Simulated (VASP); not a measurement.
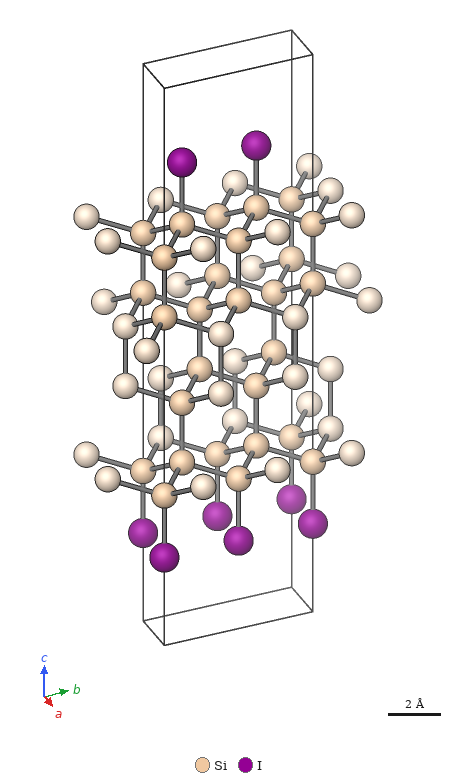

The structure (ball-and-stick view of the 1 × 2 repeat of the cell, with the vacuum cut short, seen slightly off an axis; neighbours outside the cell are drawn fainter).

## Workfunction calculation, with input and output: Si4I (part 1 of 2)

The run: workfunction calculation of Si4I (slab, 10 atoms in the cell). Method and program: Kohn-Sham DFT of a periodic cell, PBE, VASP PAW PBE potentials, recommended, no spin polarisation (VASP 6.6.1).

INCAR
```
ALGO     = Normal         # electronic algorithm
DIPOL    = 0.5 0.5 0.500
EDIFF    = 1E-7           # SCF threshold, eV
ENCUT    = 230            # plane-wave cutoff, eV
GGA      = PE             # functional
IDIPOL   = 3            
ISIF     = 2              # what is computed and relaxed
ISMEAR   = 0              # smearing method
KPAR     = 4            
LASPH    = True           # aspherical terms in the spheres
LCHARG   = True           # write CHGCAR
LDIPOL   = True         
LREAL    = False          # projectors in reciprocal space
LVACPOTAV= True         
LVHAR    = True         
LWAVE    = False          # write WAVECAR
NELM     = 80             # most SCF steps
PREC     = Accurate       # precision mode
SIGMA    = 0.03           # smearing width, eV
```

KPOINTS
```
k-points
0
Gamma
  8 8 1
```

POSCAR
```
Si4I                                    
1.0
    3.8642395700      0.0000000000      0.0000000000
   -1.9321197400      3.3465296800      0.0000000000
    0.0000000000      0.0000000000     29.1741467700
  Si              I             
     8     2
Direct
     0.0000000000000000    0.0000000000000000    0.3245318110932571
     0.6666669999999968    0.3333330000000032    0.3509739133099751
     0.6666669999999968    0.3333330000000032    0.4322502966045199
     0.3333330000000032    0.6666669999999968    0.4593990468826332
     0.3333330000000032    0.6666669999999968    0.5406043931173673
     1.0000000000000000    0.0000000000000000    0.5677531533954813
     0.0000000000000000    0.0000000000000000    0.6490260866900249
     0.6666669999999968    0.3333330000000032    0.6754681889067429
     0.6666669999999968    0.3333330000000032    0.7599829796661036
     0.0000000000000000    0.0000000000000000    0.2400170203338964
```

Hardware: 4 threads of Intel Xeon (Emerald Rapids), 64 GiB of memory available, shared host.

Launched with:
```bash
cat potpaw_PBE.64/Si/POTCAR potpaw_PBE.64/I/POTCAR > POTCAR
mpirun -np 4 vasp_std > vasp.out
```

OSZICAR
```
N       E                     dE             d eps       ncg     rms          rms(c)
DAV:   1     0.154739438183E+03    0.15474E+03   -0.10784E+04   588   0.647E+02
DAV:   2    -0.319756503961E+02   -0.18672E+03   -0.18173E+03   811   0.159E+02
DAV:   3    -0.468695847784E+02   -0.14894E+02   -0.14559E+02   735   0.463E+01
DAV:   4    -0.474259006616E+02   -0.55632E+00   -0.55342E+00   856   0.100E+01
DAV:   5    -0.474434870092E+02   -0.17586E-01   -0.17569E-01   804   0.156E+00    0.133E+01
DAV:   6    -0.468583802457E+02    0.58511E+00   -0.56327E-01   800   0.413E+00    0.764E+00
DAV:   7    -0.466329675753E+02    0.22541E+00   -0.85524E-01   678   0.370E+00    0.137E+00
DAV:   8    -0.466387196780E+02   -0.57521E-02   -0.44884E-02   816   0.967E-01    0.630E-01
DAV:   9    -0.466373502829E+02    0.13694E-02   -0.46933E-03   702   0.295E-01    0.383E-01
DAV:  10    -0.466371709452E+02    0.17934E-03   -0.40057E-03   691   0.265E-01    0.851E-02
DAV:  11    -0.466371811348E+02   -0.10190E-04   -0.46419E-04   739   0.970E-02    0.904E-02
DAV:  12    -0.466371515782E+02    0.29557E-04   -0.20357E-04   723   0.682E-02    0.219E-02
DAV:  13    -0.466371720192E+02   -0.20441E-04   -0.58748E-05   750   0.326E-02    0.241E-02
DAV:  14    -0.466372431368E+02   -0.71118E-04   -0.23253E-05   694   0.199E-02    0.122E-02
DAV:  15    -0.466373328798E+02   -0.89743E-04   -0.32223E-05   679   0.207E-02    0.116E-02
DAV:  16    -0.466374096439E+02   -0.76764E-04   -0.14079E-05   684   0.152E-02    0.517E-03
DAV:  17    -0.466374436396E+02   -0.33996E-04   -0.45665E-06   724   0.832E-03    0.340E-03
DAV:  18    -0.466374803753E+02   -0.36736E-04   -0.91085E-07   689   0.467E-03    0.209E-03
DAV:  19    -0.466375193776E+02   -0.39002E-04   -0.10825E-06   639   0.349E-03    0.102E-03
DAV:  20    -0.466375451873E+02   -0.25810E-04   -0.11886E-06   636   0.295E-03    0.125E-03
DAV:  21    -0.466375533398E+02   -0.81525E-05   -0.36084E-07   641   0.195E-03    0.323E-04
DAV:  22    -0.466375542994E+02   -0.95957E-06   -0.39290E-08   502   0.729E-04    0.449E-04
DAV:  23    -0.466375546288E+02   -0.32938E-06   -0.13247E-08   452   0.459E-04    0.109E-04
DAV:  24    -0.466375546526E+02   -0.23799E-07   -0.26753E-09   411   0.241E-04
   1 F= -.46637555E+02 E0= -.46637555E+02  d E =-.168435E-14
```

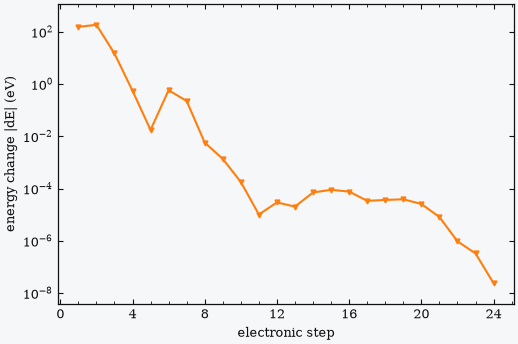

Convergence of the self-consistent field: energy change |dE| against the electronic step. It takes 24 electronic steps. The density is held fixed in the first few steps, and dE rises again when its update begins.

Parts of OUTCAR
```
EDIFF = 1E-7
   ENCUT = 230
   GGA = PE
   ISIF = 2
   ISMEAR = 0
   LASPH = True
   LREAL = False
   NELM = 80
   PREC = Accurate

 ion  position               nearest neighbor table
   1  0.000  0.000  0.325-   2 2.36   2 2.36   2 2.36  10 2.47
   2  0.667  0.333  0.351-   1 2.36   1 2.36   1 2.36   3 2.37
   3  0.667  0.333  0.432-   4 2.37   4 2.37   4 2.37   2 2.37
   4  0.333  0.667  0.459-   3 2.37   3 2.37   3 2.37   5 2.37
   5  0.333  0.667  0.541-   6 2.37   6 2.37   6 2.37   4 2.37
   6  0.000  0.000  0.568-   5 2.37   5 2.37   5 2.37   7 2.37
   7  0.000  0.000  0.649-   8 2.36   8 2.36   8 2.36   6 2.37
   8  0.667  0.333  0.675-   7 2.36   7 2.36   7 2.36   9 2.47
   9  0.667  0.333  0.760-   8 2.47
  10  0.000  0.000  0.240-   1 2.47

  LATTYP: Found a hexagonal cell.
 ALAT       =     3.8642395700
 C/A-ratio  =     7.5497769332

  Lattice vectors:

 A1 = (   3.8642395700,   0.0000000000,   0.0000000000)
 A2 = (  -1.9321197400,   3.3465296800,   0.0000000000)
 A3 = (   0.0000000000,   0.0000000000,  29.1741467700)

Analysis of symmetry for initial positions (statically):
=====================================================================
 Subroutine PRICEL returns:
 Original cell was already a primitive cell.

 Routine SETGRP: Setting up the symmetry group for a
 hexagonal supercell.

 Subroutine GETGRP returns: Found 12 space group operations
 (whereof  6 operations were pure point group operations)
 out of a pool of 24 trial point group operations.

The static configuration has the point symmetry C_3v.
 The point group associated with its full space group is D_3d.

Analysis of symmetry for dynamics (positions and initial velocities):
=====================================================================
 Subroutine PRICEL returns:
 Original cell was already a primitive cell.

 Routine SETGRP: Setting up the symmetry group for a
 hexagonal supercell.

 Subroutine GETGRP returns: Found 12 space group operations
 (whereof  6 operations were pure point group operations)
 out of a pool of 24 trial point group operations.

The dynamic configuration has the point symmetry C_3v.
 The point group associated with its full space group is D_3d.

 Subroutine INISYM returns: Found 12 space group operations
 (whereof  6 operations are pure point group operations),
 and found     1 'primitive' translations

----------------------------------------------------------------------------------------

                                     Primitive cell

  volume of cell :     377.2740

  direct lattice vectors                    reciprocal lattice vectors
     3.864239570  0.000000000  0.000000000     0.258783127  0.149408503  0.000000000
    -1.932119740  3.346529680  0.000000000     0.000000000  0.298817012  0.000000000
     0.000000000  0.000000000 29.174146770     0.000000000  0.000000000  0.034276924

  length of vectors
     3.864239570  3.864239587 29.174146770     0.298817013  0.298817012  0.034276924

  position of ions in fractional coordinates (direct lattice)
     0.000000000  0.000000000  0.324531811
     0.666667000  0.333333000  0.350973913
     0.666667000  0.333333000  0.432250297
     0.333333000  0.666667000  0.459399047
     0.333333000  0.666667000  0.540604393
     0.000000000  0.000000000  0.567753153
     0.000000000  0.000000000  0.649026087
     0.666667000  0.333333000  0.675468189
     0.666667000  0.333333000  0.759982980
     0.000000000  0.000000000  0.240017020

  ion indices of the primitive-cell ions
   primitive index   ion index
                 1           1
                 2           2
                 3           3
                 4           4
                 5           5
                 6           6
                 7           7
                 8           8
                 9           9
                10          10

----------------------------------------------------------------------------------------

 KPOINTS: k-points

Automatic generation of k-mesh.
 Grid dimensions read from file:
 generate k-points for:    8    8    1

 Generating k-lattice:

  Cartesian coordinates                     Fractional coordinates (reciprocal lattice)
     0.032347891  0.018676063  0.000000000     0.125000000  0.000000000  0.000000000
     0.000000000  0.037352127  0.000000000     0.000000000  0.125000000  0.000000000
     0.000000000  0.000000000  0.034276924     0.000000000  0.000000000  1.000000000

  Length of vectors
     0.037352127  0.037352127  0.034276924

  Shift w.r.t. Gamma in fractional coordinates (k-lattice)
     0.000000000  0.000000000  0.000000000

 Subroutine IBZKPT returns following result:
 ===========================================

 Found     10 irreducible k-points:

 Following reciprocal coordinates:
            Coordinates               Weight
  0.000000  0.000000  0.000000      1.000000
  0.125000  0.000000  0.000000      6.000000
  0.250000  0.000000  0.000000      6.000000
  0.375000  0.000000  0.000000      6.000000
  0.500000  0.000000  0.000000      3.000000
  0.125000  0.125000  0.000000      6.000000
  0.250000  0.125000  0.000000     12.000000
  0.375000  0.125000  0.000000     12.000000
  0.250000  0.250000  0.000000      6.000000
  0.375000  0.250000  0.000000      6.000000
   k-points           NKPTS =     10   k-points in BZ     NKDIM =     10   number of bands    NBANDS=     29
   number of dos      NEDOS =    301   number of ions     NIONS =     10
   total plane-waves  NPLWV =  57600
   dimension x,y,z NGX =    20 NGY =   20 NGZ =  144
   dimension x,y,z NGXF=    40 NGYF=   40 NGZF=  288
   ions per type =               8   2
   NGX,Y,Z   is equivalent  to a cutoff of   8.60,  8.60,  8.21 a.u.
   NGXF,Y,Z  is equivalent  to a cutoff of  17.21, 17.21, 16.41 a.u.
 SYSTEM =  unknown system
   PREC   = accura    normal or accurate (medium, high low for compatibility)
   ISTART =      0    job   : 0-new  1-cont  2-samecut
   ICHARG =      2    charge: 1-file 2-atom 10-const
   ISPIN  =      1    spin polarized calculation?
   LNONCOLLINEAR =      F non collinear calculations
   LSORBIT =      F    spin-orbit coupling
   LASPH  =      T    aspherical Exc in radial PAW
   ENCUT  =  230.0 eV  16.90 Ry    4.11 a.u.   4.78  4.78 36.08*2*pi/ulx,y,z
   NELM   =     80;   NELMIN=  2; NELMDL= -5     # of ELM steps
   EDIFF  = 0.1E-06   stopping-criterion for ELM
   LREAL  =      F    real-space projection
   EDIFFG = 0.1E-05   stopping-criterion for IOM
   NSW    =      0    number of steps for IOM
   IBRION =     -1    ionic relax: 0-MD 1-quasi-New 2-CG
   NFREE  =      0    steps in history (QN), initial steepest desc. (CG)
   ISIF   =      2    stress and relaxation
   ISYM   =      2    0-nonsym 1-usesym 2-fastsym
   POTIM  = 0.5000    time-step for ionic-motion
   TEBEG  =    0.0;   TEEND  =   0.0 temperature during run
   PSTRESS=    0.0 pullay stress
   NELECT =      46.0000    total number of electrons
   NUPDOWN=      -1.0000    fix difference up-down
   EMIN   =  10.00;   EMAX   =-10.00  energy-range for DOS
   EFERMI =   0.00;   METHOD = LEGACY
   ISMEAR =     0;   SIGMA  =   0.03  broadening in eV -4-tet -1-fermi 0-gaus
   EFERMI_NEDOS =   21; number of points for ismear=-14 and -15
   IALGO  =     38    algorithm
   IMIX   =      4    mixing-type and parameters
     AMIX     =   0.40;   BMIX     =  1.00
     AMIX_MAG =   1.60;   BMIX_MAG =  1.00
  volume/ion in A,a.u.               =      37.73       254.60
  Fermi-wavevector in a.u.,A,eV,Ry     =   0.811786  1.534054  8.966202  0.658997
  Thomas-Fermi vector in A             =   1.921210
   LORBIT       =      0    0 simple, 1 ext, 2 COOP (PROOUT), +10 PAW based schemes
   GGA     = PE    functional components
   LHFCALC =     F    Hartree Fock is set to
   AEXX    =    0.0000 exact exchange contribution
   IVDW    =     0    specifies the selected vdW correction
   LEPSILON=     F    determine dielectric tensor
   LRPA    =     F    only Hartree local field effects (RPA)
 non-spin polarized calculation
 Gauss-broadening in eV      SIGMA  =   0.03
  energy-cutoff  :      230.00
  volume of cell :      377.27
```

Timing: the VASP run behind this needed 18 s (wall time) on 4 MPI ranks of Intel Xeon Platinum 8559C (Emerald Rapids). The machine was shared with other jobs, which can slow a run.
